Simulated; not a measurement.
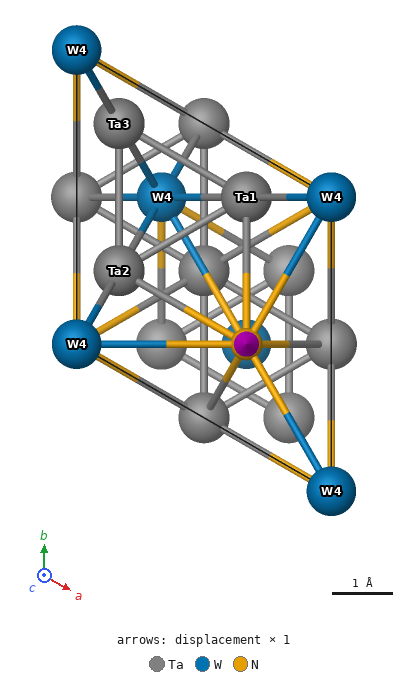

A relaxation of solid Ta$_{3}$WN$_{2}$ (a generated structure, set up in R-3m) (coarse preliminary run). The starting structure is drawn; purple arrows show the displacements (the part carried along by the change of the cell is left out), at their true length.

A ball-and-stick model of the conventional cell (3 times the calculation's cell), seen along the c axis. Lengths and directions refer to the drawn axes.

All numbers below come from DFT PBE, scalar-relativistic, plane waves, PAW.

The input:
```yaml
crystal:
  lattice:
    - [2.48735498, 1.43607507, 3.9877638]
    - [-2.48735498, 1.43607507, 3.9877638]
    - [0.0, -2.87215014, 3.9877638]
  atoms:
    - { symbol: Ta, position: [0.5, 0.0, 0.0] }
    - { symbol: Ta, position: [0.0, 0.0, 0.5] }
    - { symbol: Ta, position: [0.0, 0.5, 0.0] }
    - { symbol: W, position: [0.0, 0.0, 0.0] }
    - { symbol: "N", position: [0.37677872, 0.37677872, 0.37677872] }
    - { symbol: "N", position: [0.62322128, 0.62322128, 0.62322128] }
basis:
  ecutwfc: 420
kpoints:
  mp_grid: { grid: [6, 6, 6] }
hamiltonian:
  xc: pbe
scf:
  occupations: { method: gaussian, width: 0.1 }
  lower_state_search: "off"
output:
  forces: true
  stress: true
  eigenvalues: true
relax:
  adjacent_minimum: "off"
  f_tol: 0.04
  max_steps: 70
  cell: { stress_tol: 0.4 }
```

Run as
```bash
dft run input.yaml --threads 1 --pin off --max-ram 2560MiB --backend cpu --events-out ev --progress --plain --runs-dir out
```

Q: Describe the change and its energy.

A: Over 21 accepted moves (24 points after the start) the energy falls by 1775 meV per atom. The largest force component goes from 0.051 to 0.0023 eV/Å. Pressure: 37.33 GPa at the start and 0.08 GPa at the end. The SCF was repeated 3 times at an unchanged geometry on a basis and grid sized afresh for the cell, which shifted the energy by 68.3 meV per atom at most. The largest moves relative to the cell, 1.59 Å, are those of N5 and N6. N6 goes along +c. Ta and W stay in place. Cell: a = b 4.975 → 6.817 Å (+37.0 %), c 11.963 → 10.138 Å (−15.3 %). Volume +59.1 %. Some distances before and after: W4–N5 4.508 → 2.234 Å, Ta1–N5 2.891 → 4.433 Å, W4–N5 (another image) 2.919 → 4.099 Å, Ta1–Ta2 2.487 → 3.409 Å. New near contacts form, among them: W4–N5 (4.51 → 2.23 Å), W4–N6 (4.51 → 2.23 Å). Near contacts open, among them: Ta1–N5 (2.89 → 4.43 Å), Ta1–N6 (2.89 → 4.43 Å), Ta2–N5 (2.89 → 4.43 Å), Ta2–N6 (2.89 → 4.43 Å). Bond angles that change, for instance: W4–Ta3–N6 65.5° → 123.9°, W4–Ta3–N5 114.5° → 56.1°, Ta1–W4–Ta2 119.2° → 97.8°. The space group stays R-3m (No. 166).

The PBE cell relaxation behind this (6 atoms in its input) took 6.5 min on one thread of Intel Xeon at 2.5 GHz (Skylake/Cascade Lake), with a peak memory of 0.5 GiB. The host was shared with other jobs. The program was a development build.
